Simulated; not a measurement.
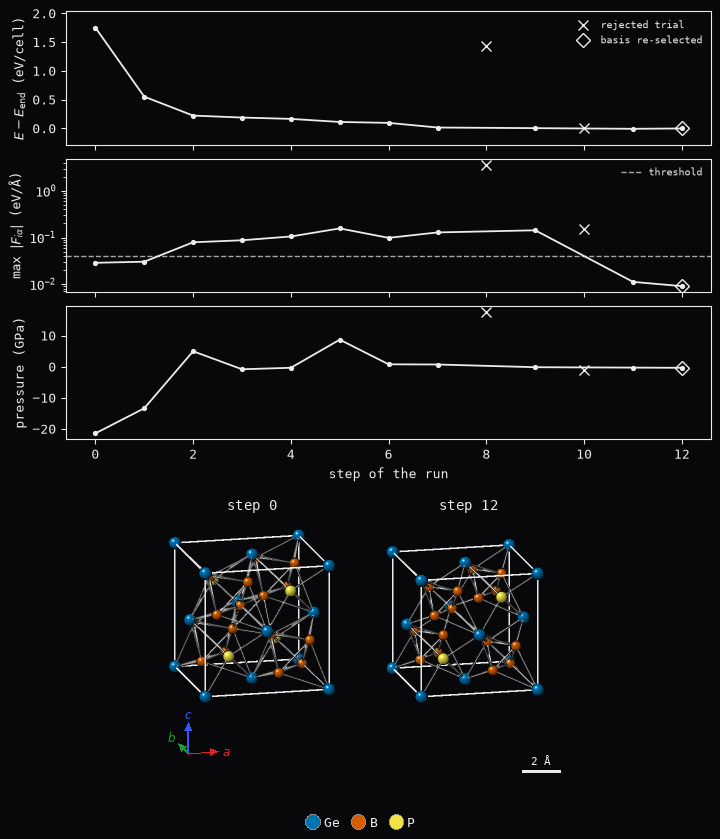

First and last geometry of a relaxation of solid GeB$_{4}$P (a generated structure, set up in F-43m) (coarse preliminary run), with the history of the run. Style: ball-and-stick. Shown: the conventional cell (4 times the calculation's cell), slightly off an axis. Lengths and directions refer to the drawn axes.

Computed with an electronic-structure code, DFT PBE, scalar-relativistic, plane waves, PAW. (plane-wave cutoff 420 eV; k-point mesh 4 × 4 × 4; occupations gaussian; smearing width 0.1 eV; no spin polarisation; cell and atoms relaxed; force threshold 0.04 eV/Å; at most 70 steps)

### What do the curves and the structures tell?

It converged. The energy falls by 1.755 eV per cell of the calculation in 9 accepted moves (12 points after the start). The largest force component goes from 0.029 to 0.0091 eV/Å. Pressure: −21.43 GPa at the start and −0.33 GPa at the end. The line search rejected the trial steps at points 8, 10 of the run, counted from 0. At 1 point the geometry stayed and the basis and grid were re-selected for the new cell (energy shift of 6.1 meV per cell of the calculation at most each time). The largest moves relative to the cell, 0.28 Å, are those of B atoms. P and Ge stay in place. The volume changes by −16.6 %, with a = b = c 6.711 → 6.317 Å (−5.9 %). Near-neighbour distances that change, for instance: B–B 2.375 → 1.776 Å, B–B 2.371 → 2.691 Å, B–Ge 2.783 → 2.585 Å, Ge–P 2.906 → 2.735 Å. The space group stays F-43m (No. 216).

Run time: the PBE cell relaxation behind this (6 atoms in its input) needed 28 s of wall time on one thread of Arm Neoverse V1, with a peak memory of 0.32 GiB. Command: `dft run input.yaml --threads 1 --pin off --max-ram 2560MiB --backend cpu --events-out ev --progress --plain --runs-dir out`. The host was shared with other jobs. The program was a development build.
